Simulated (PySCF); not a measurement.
# NMR shielding calculation, with input and output: C$_{5}$H$_{10}$FOP

The run: NMR shielding calculation of C$_{5}$H$_{10}$FOP. Method and program: GIAO BP86/pcSseg-0 NMR shielding, non-relativistic, gas phase (PySCF 2.14.0).

Some settings of this run were made unusual or wrong on purpose. The geometry comes from this level: GFN2-xTB, altered.

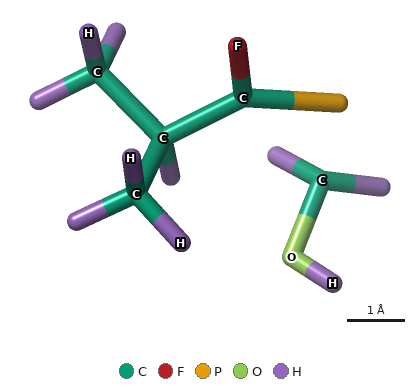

**Figure 1.** The input geometry (stick view, seen at a tilt). Sticks are drawn by distance; a stretched bond gets none, so the picture shows separate pieces.

Input
```
{"job": {"kind": "nmr", "xc": "BP86", "basis": "pcSseg-0", "pop": true, "scf": {"max_cycle": 82}}, "charge": 0, "multiplicity": 1}
C     -2.036613     0.729362    -1.035736
C     -0.732447    -0.096158    -0.361100
C     -1.241932    -1.528049     0.367082
C     -0.001168     0.855941     0.765389
F     -0.939206     1.282246     1.846569
P      1.724058     1.486728     0.975016
C      2.664534     0.639494    -0.676091
O      2.577223    -0.901977    -0.717581
H     -2.841325     0.999467    -0.192413
H     -2.564717     0.047120    -1.863881
H     -1.670655     1.745094    -1.552719
H      0.061118    -0.365228    -1.220242
H     -0.301044    -2.137482     0.784944
H     -1.813655    -2.209356    -0.432059
H     -1.985187    -1.294283     1.275270
H      3.812930     1.013093    -0.660882
H      2.155628     1.044406    -1.687001
H      3.122821    -1.303472     0.097308
```

The first line tells a small driver script what to run in PySCF; the rest is the geometry in Å.

Machine: 1 CPU thread, shared host.

Command:
```bash
OMP_NUM_THREADS=1 python <driver script> task.json out
```

Output
```
final grid: 144504 points
cycle   1  E = -711.5221180255  dE = -4.688e-01  |g| = 8.288e-01  |ddm| = 3.891e+00
cycle   2  E = -708.6869187145  dE =  2.835e+00  |g| = 2.934e+00  |ddm| = 3.476e+00
cycle   3  E = -711.5269350050  dE = -2.840e+00  |g| = 7.039e-01  |ddm| = 3.276e+00
cycle   4  E = -711.6550803138  dE = -1.281e-01  |g| = 2.024e-01  |ddm| = 1.020e+00
cycle   5  E = -711.6222681095  dE =  3.281e-02  |g| = 3.558e-01  |ddm| = 7.359e-01
cycle   6  E = -711.6644375872  dE = -4.217e-02  |g| = 1.090e-01  |ddm| = 5.736e-01
cycle   7  E = -711.6677543663  dE = -3.317e-03  |g| = 2.714e-02  |ddm| = 1.400e-01
cycle   8  E = -711.6679175174  dE = -1.632e-04  |g| = 1.095e-02  |ddm| = 3.652e-02
cycle   9  E = -711.6679499496  dE = -3.243e-05  |g| = 2.488e-03  |ddm| = 1.315e-02
cycle  10  E = -711.6679515777  dE = -1.628e-06  |g| = 1.111e-03  |ddm| = 4.343e-03
cycle  11  E = -711.6679518886  dE = -3.108e-07  |g| = 1.290e-04  |ddm| = 1.442e-03
cycle  12  E = -711.6679518952  dE = -6.642e-09  |g| = 3.639e-05  |ddm| = 2.719e-04
cycle  13  E = -711.6679518956  dE = -3.902e-10  |g| = 1.328e-05  |ddm| = 5.728e-05
converged SCF energy = -711.6679518956

GIAO shielding tensors (ppm)
atom      isotropic    diamagn.    paramagn.     s11        s22        s33       span
  0 C      138.650     245.208    -106.558    121.890    128.495    165.564     43.674
  1 C      103.424     244.739    -141.315     75.436    107.563    127.273     51.837
  2 C      137.026     246.095    -109.069    118.430    127.023    165.625     47.194
  3 C     -125.330     261.471    -386.801   -344.670    -33.577      2.255    346.926
  4 F       28.617     467.909    -439.292   -183.063    -11.702    280.616    463.679
  5 P      -60.903     962.502   -1023.405   -363.038    -77.033    257.361    620.399
  6 C       77.703     247.243    -169.539     27.863     79.501    125.746     97.883
  7 O      168.619     388.019    -219.400    138.490    159.411    207.957     69.467
  8 H       27.998      27.301       0.697     24.798     27.199     31.997      7.199
  9 H       28.608      27.251       1.357     25.411     26.723     33.690      8.278
 10 H       28.424      26.914       1.510     25.187     26.772     33.312      8.126
 11 H       25.616      29.616      -4.000     23.049     24.088     29.713      6.664
 12 H       28.356      27.490       0.866     24.762     27.403     32.902      8.141
 13 H       28.534      27.846       0.688     25.474     26.612     33.516      8.043
 14 H       28.064      27.909       0.155     24.975     27.207     32.010      7.035
 15 H       25.551      26.267      -0.716     21.929     24.997     29.727      7.798
 16 H       25.034      27.217      -2.183     22.643     24.615     27.844      5.202
 17 H       28.809      28.160       0.648     24.151     26.808     35.468     11.317
```

Outcome

| quantity | value |
| --- | --- |
| outcome | converged |
| total energy | −711.667952 hartree |
| HOMO | −5.77 eV |
| LUMO | −3.02 eV |
| dipole moment | 1.89 D |
| isotropic shielding, C | −125.3 to 138.6 ppm |
| isotropic shielding, F | 28.6 ppm |
| isotropic shielding, P | −60.9 ppm |
| isotropic shielding, O | 168.6 ppm |
| isotropic shielding, H | 25.0 to 28.8 ppm |
| wall time | 22 s |
| peak memory | 0.48 GiB |

Some settings of this run were drawn to be unusual or wrong. It converged; results that depend on the unusual settings are not reference values.

Hardware: one thread of Arm Neoverse V2. The machine was shared with other jobs.
